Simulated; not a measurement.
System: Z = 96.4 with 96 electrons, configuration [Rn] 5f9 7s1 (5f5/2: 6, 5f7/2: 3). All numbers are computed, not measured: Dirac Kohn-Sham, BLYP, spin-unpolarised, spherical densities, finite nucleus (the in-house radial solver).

Wanted: the electron density ρ(r) on a logarithmic scale.

The density falls from 3.7×10⁶ electrons/bohr³ at the inner end (r = 0.00052 bohr) to 0.001 at r = 4.69 bohr, a common measure of the size of an atom or ion. The steps in the slope mark the shells; the radial density has its minima at 0.017, 0.069 and 0.19 bohr.

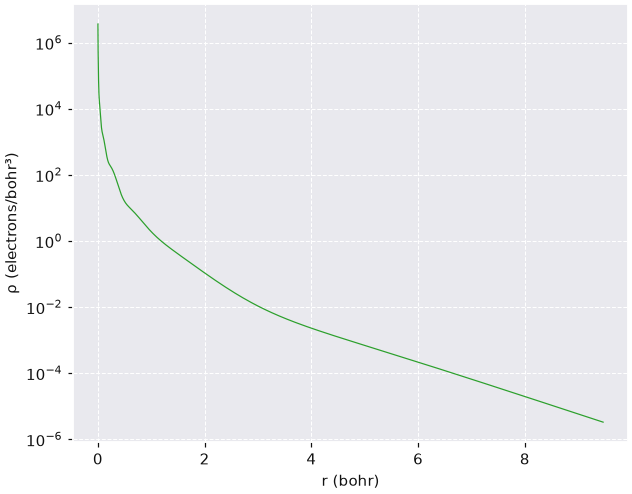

Timing: the run behind this took 0.19 s on one thread (processor not recorded).
